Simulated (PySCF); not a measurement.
## Electronic structure of C$_{6}$H$_{16}$BNSi (SMILES [H]/N=C\C(C)(C)[SiH2]B(C)C) in real space

Input file:

```
{"job": {"kind": "nmr", "xc": "PBE0", "basis": "pcSseg-1"}, "charge": 0, "multiplicity": 1}
C      2.425066     1.170795     1.110207
B      1.817743     0.087836     0.138727
C      2.369850    -1.382367     0.196402
Si     0.355817     0.530316    -1.096057
C     -1.347202     0.053499    -0.259547
C     -1.520500     0.857333     1.026830
C     -2.501209     0.343784    -1.214864
C     -1.238863    -1.405691    -0.013429
N     -0.894150    -2.029769     1.026107
H      3.280810     1.621517     0.602076
H      1.753662     1.992968     1.351530
H      2.812220     0.760629     2.041941
H      1.593141    -2.023714     0.623189
H      3.263643    -1.514828     0.803838
H      2.565737    -1.798797    -0.791007
H      0.157542     1.951770    -1.450096
H      0.334200    -0.172597    -2.394410
H     -1.584070     1.919441     0.799112
H     -0.682358     0.711859     1.707405
H     -2.437309     0.565342     1.542193
H     -3.454973     0.097103    -0.746497
H     -2.407585    -0.240950    -2.127258
H     -2.518538     1.397182    -1.486153
H     -1.434097    -2.029346    -0.884079
H     -0.719512    -1.439167     1.839052
```

Launched as:

```sh
OMP_NUM_THREADS=1 python probes_run.py task.json out
```

Geometry: GFN2-xTB.

Computed with PySCF 2.14.0, PBE0/pcSseg-1, SCF density, gas phase, non-relativistic.

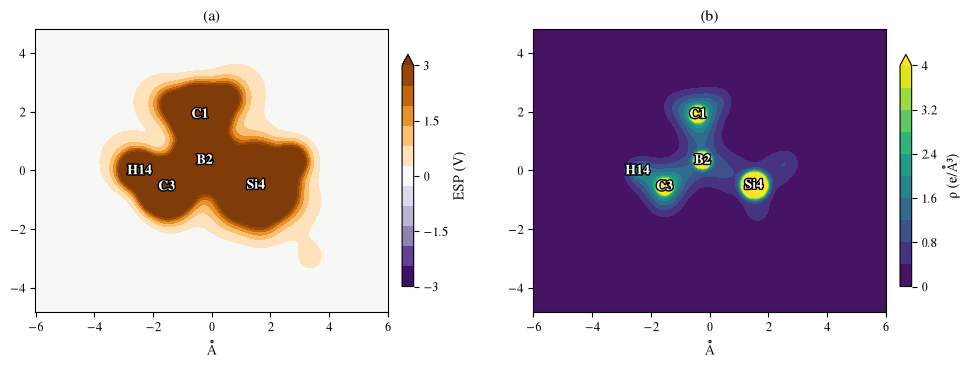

Figure 1. (a) electrostatic potential; (b) electron density on the plane of atoms C3, B2 and Si4.

**What do the fields say about this system?**

- The plane passes through C, B, Si and H nuclei.
- C–B (1.57 Å): the density is about 1.4 e/Å³ at the midpoint.
- Si–B (1.96 Å): ρ is about 0.85 e/Å³ halfway.
- The potential has no marked negative region in this plane.

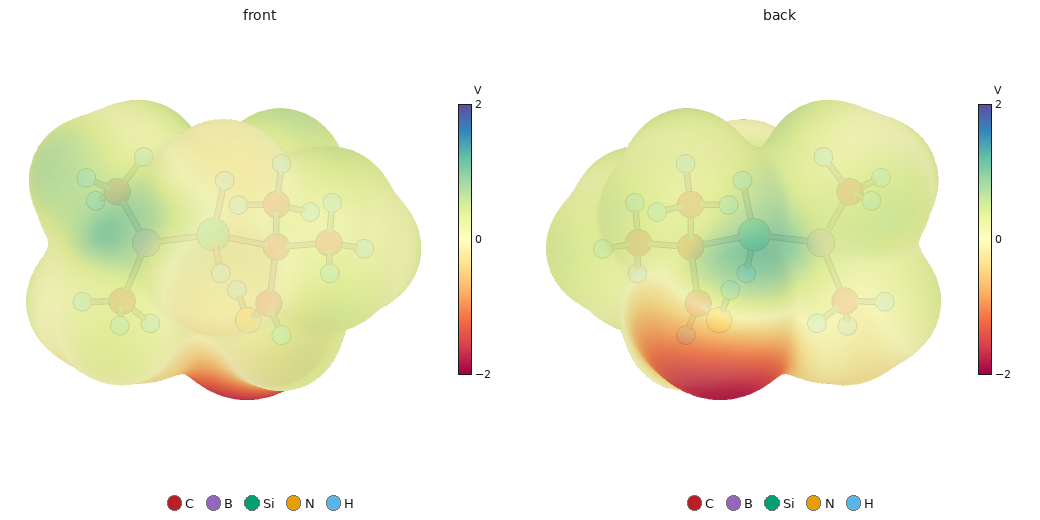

Figure 2. The electrostatic potential painted on the density surface at 0.001 e/bohr³, seen from the front and from behind; red is negative and blue positive.

**Where is the surface potential most negative and most positive?**

The most negative region (about −1.8 V, or −42 kcal/mol for a unit charge) lies over N9, the most positive (about +1.0 V, or +23 kcal/mol for a unit charge) over B2, H19 and H25. N9 is a likely acceptor of a hydrogen bond.

Run time: the PBE0/pcSseg-1 NMR shielding run behind this (25 atoms in its input) took 2.1 min of wall time on one thread of Arm Neoverse N1, with a peak memory of 1.1 GiB. The host was shared with other jobs, which can slow a run.
